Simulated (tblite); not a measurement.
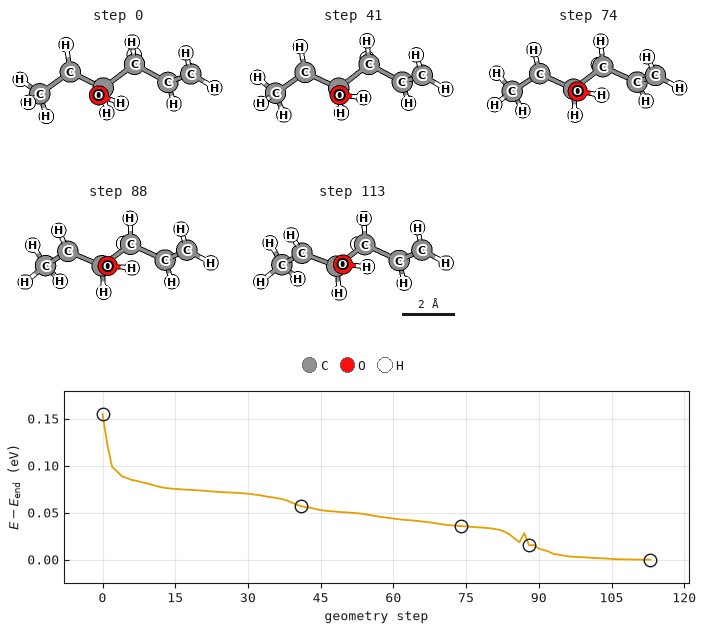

Frames of a relaxation of C₆H₁₁O (multiplicity 2), marked on the history of the run. A ball-and-stick model, seen at a tilt.

All numbers below come from GFN2-xTB geometry optimisation, gas phase (tblite 0.8.0). 

### What happens along the run?

After 113 geometry steps the energy has fallen by 0.155 eV. The largest move after the best rigid fit is that of an H atom, 1.28 Å. Largest moves by element: H 1.28 Å, C 0.65 Å, O 0.62 Å. Near-neighbour distances that change, for instance: C–O 1.441 → 1.408 Å, C–C 1.355 → 1.324 Å, C–C 1.541 → 1.572 Å, C–H 1.095 → 1.074 Å. Bond angles that change, for instance: C–C–H 110.9° → 106.7°, C–C–H 107.6° → 111.0°, O–C–C 105.9° → 109.3°. Among other motions, groups turn about C–C by about 65°, C–C by about 20°. From step 0 to 41: an H atom moves most (0.36 Å), energy −0.098 eV. From step 41 to 74: an H atom moves most (0.37 Å), energy −0.021 eV. From step 74 to 88: H atoms move most (0.41 Å), energy −0.020 eV. From step 88 to 113: an H atom moves most (0.23 Å), energy −0.015 eV.

```json
{"step": "0", "E − E(0), eV": "0.0000"}
{"step": "1", "E − E(0), eV": "-0.0327"}
{"step": "2", "E − E(0), eV": "-0.0566"}
{"step": "3", "E − E(0), eV": "-0.0609"}
{"step": "4", "E − E(0), eV": "-0.0663"}
{"step": "5", "E − E(0), eV": "-0.0680"}
{"step": "6", "E − E(0), eV": "-0.0701"}
{"step": "7", "E − E(0), eV": "-0.0711"}
{"step": "8", "E − E(0), eV": "-0.0724"}
{"step": "9", "E − E(0), eV": "-0.0736"}
{"step": "10", "E − E(0), eV": "-0.0750"}
{"step": "15", "E − E(0), eV": "-0.0797"}
{"step": "21", "E − E(0), eV": "-0.0817"}
{"step": "26", "E − E(0), eV": "-0.0835"}
{"step": "32", "E − E(0), eV": "-0.0861"}
{"step": "37", "E − E(0), eV": "-0.0904"}
{"step": "43", "E − E(0), eV": "-0.0997"}
{"step": "48", "E − E(0), eV": "-0.1038"}
{"step": "53", "E − E(0), eV": "-0.1059"}
{"step": "59", "E − E(0), eV": "-0.1105"}
{"step": "64", "E − E(0), eV": "-0.1133"}
{"step": "70", "E − E(0), eV": "-0.1173"}
{"step": "75", "E − E(0), eV": "-0.1196"}
{"step": "80", "E − E(0), eV": "-0.1216"}
{"step": "86", "E − E(0), eV": "-0.1364"}
{"step": "91", "E − E(0), eV": "-0.1447"}
{"step": "97", "E − E(0), eV": "-0.1519"}
{"step": "102", "E − E(0), eV": "-0.1533"}
{"step": "108", "E − E(0), eV": "-0.1547"}
{"step": "113", "E − E(0), eV": "-0.1550"}
```

The GFN2-xTB geometry optimisation behind this (18 atoms in its input) took 0.66 s of wall time on one thread of Arm Neoverse V1, with a peak memory of 0.24 GiB. The host was shared with other jobs.
